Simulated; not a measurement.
## Atomic calculation, with input and output: At

System: a free At atom in the configuration [Xe] 4f13 5d10 6s2 6p6 (4f5/2: 6, 4f7/2: 7).
Method: Dirac Kohn-Sham, PBE, spin-unpolarised, spherical densities, point nucleus (the in-house radial solver).

### Key numbers

| quantity | value |
| --- | --- |
| outcome | converged |
| total energy | −22920.5124 hartree |
| kinetic energy | 27077.0618 hartree |
| electron–nucleus energy | −58285.3518 hartree |
| Hartree energy | 8702.1776 hartree |
| exchange–correlation energy | −414.399998 hartree |
| radius at density 0.001 e/bohr³ | 4.60 bohr |
| SCF iterations | 14 |
| hardware | 1 CPU thread, shared host |

### The input
```
Z 85
configuration [Xe] 4f13 5d10 6s2 6p6
relativity Dirac
functional pbe,pbe
spin unpolarised
j_filling energy
nucleus point
c 137.035999084
```

Energies in input and log are in hartree, lengths in bohr.

Launched within a batch (the task file carries these settings):
```bash
python <driver script> task.json out
```

### The program's output
```
1s1/2   1   2.0000       -3519.86936604
2s1/2   1   2.0000        -638.21848967
2p1/2   1   2.0000        -613.63710028
2p3/2   1   4.0000        -518.07405705
3s1/2   1   2.0000        -156.44399731
3p1/2   1   2.0000        -145.34404695
3p3/2   1   4.0000        -123.79983928
3d3/2   1   4.0000        -105.79056513
3d5/2   1   6.0000        -101.26385256
4s1/2   1   2.0000         -37.44552576
4p1/2   1   2.0000         -32.57954062
4p3/2   1   4.0000         -27.15657737
4d3/2   1   4.0000         -19.28856345
4d5/2   1   6.0000         -18.27281578
4f5/2   1   6.0000          -8.03550521
4f7/2   1   7.0000          -7.79059260
5s1/2   1   2.0000          -7.22483127
5p1/2   1   2.0000          -5.46164549
5p3/2   1   4.0000          -4.31751893
5d3/2   1   4.0000          -1.78346752
5d5/2   1   6.0000          -1.62675207
6s1/2   1   2.0000          -0.78400514
6p1/2   1   2.0000          -0.37495734
6p3/2   1   4.0000          -0.24967404
Etot -22920.512418553157
Ekin 27077.06184029673
Encl -58285.35182761675
Eh 8702.177567181538
Exc -414.39999841467267
err 6.092072790797899e-09
it 14
```

### Slater integrals of the outer shells (hartree)

| integral | value |
| --- | --- |
| F0(6p3/2,6p3/2) | 0.3469 |
| F2(6p3/2,6p3/2) | 0.1852 |
| F0(6p3/2,6p1/2) | 0.3702 |
| F2(6p3/2,6p1/2) | 0.1950 |
| G0(6p3/2,6p1/2) | 0.3528 |
| G2(6p3/2,6p1/2) | 0.1902 |
| F0(6p3/2,6s1/2) | 0.3944 |
| G1(6p3/2,6s1/2) | 0.2258 |
| F0(6p3/2,5d5/2) | 0.4348 |
| F2(6p3/2,5d5/2) | 0.1277 |
| G1(6p3/2,5d5/2) | 0.0398 |
| G3(6p3/2,5d5/2) | 0.0360 |
| F0(6p1/2,6p1/2) | 0.4003 |
| F2(6p1/2,6p1/2) | 0.2150 |
| F0(6p1/2,6s1/2) | 0.4329 |
| G1(6p1/2,6s1/2) | 0.2880 |
| F0(6p1/2,5d5/2) | 0.4918 |
| F2(6p1/2,5d5/2) | 0.1677 |
| G1(6p1/2,5d5/2) | 0.0707 |
| G3(6p1/2,5d5/2) | 0.0583 |

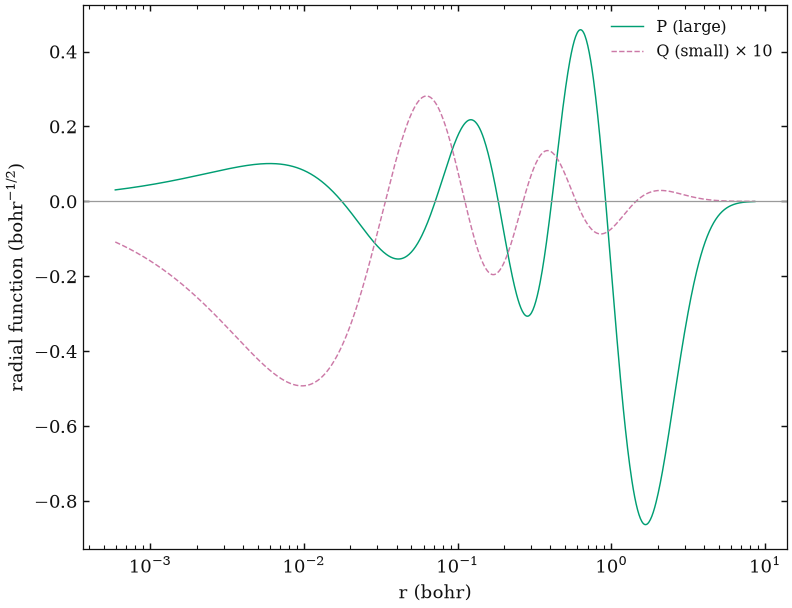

Figure 1. The large and small radial components of one occupied spinor. It is 6s1/2. The spinor has κ = −1: the large component has l = 0 and 5 radial nodes (r = 0.0176, 0.0715, 0.184, 0.409 and 0.918 bohr), the small one has l = 1. The small component carries 0.016 % of the norm; ⟨r⟩ = 1.89 bohr and the eigenvalue is −21.3 eV. The nodes of P give n − l − 1 and its extent picks the shell; Q has as many nodes as P for κ < 0 and one more for κ > 0.

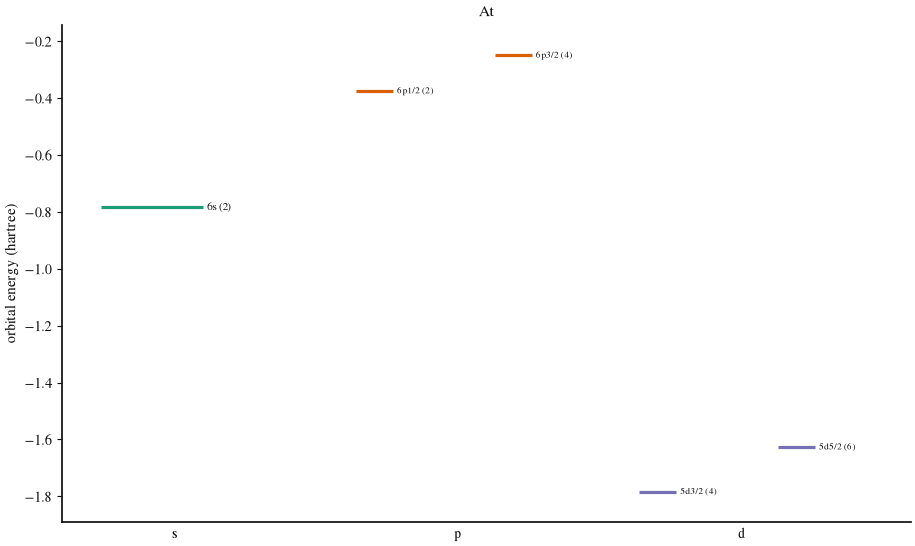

Figure 2. The outer levels are drawn by angular momentum (occupations in brackets, the lower j at the left of each column). The highest occupied level is 6p3/2 at −0.250 hartree. The highest 3 occupied levels, from the top down, are 6p3/2 (−0.250 hartree), 6p1/2 (−0.375 hartree), 6s (−0.784 hartree). Spin-orbit splittings: 6p 0.125 hartree, 5d 0.157 hartree. The open 4f shell lies under a filled one.

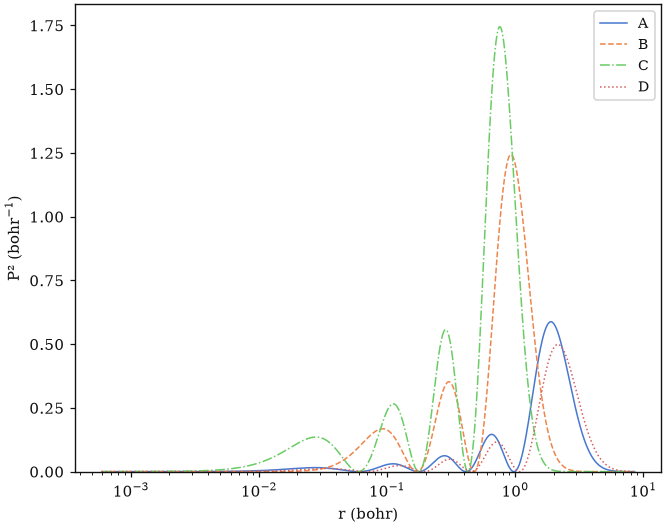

Figure 3. The radial probability densities P² (large components) of 5p1/2, 6p3/2, 5d3/2 and 6p1/2. A is 6p1/2; B is 5d3/2; C is 5p1/2; D is 6p3/2. 5p1/2: outer maximum at 0.760 bohr, ⟨r⟩ = 0.822 bohr, 3 nodes, eigenvalue −148.6 eV; 5d3/2: outer maximum at 0.929 bohr, ⟨r⟩ = 1.07 bohr, 2 nodes, eigenvalue −48.5 eV; 6p1/2: outer maximum at 1.91 bohr, ⟨r⟩ = 2.26 bohr, 4 nodes, eigenvalue −10.2 eV; 6p3/2: outer maximum at 2.16 bohr, ⟨r⟩ = 2.61 bohr, 4 nodes, eigenvalue −6.79 eV.

Timing: the run behind this needed 0.16 s of wall time on one thread (processor not recorded).
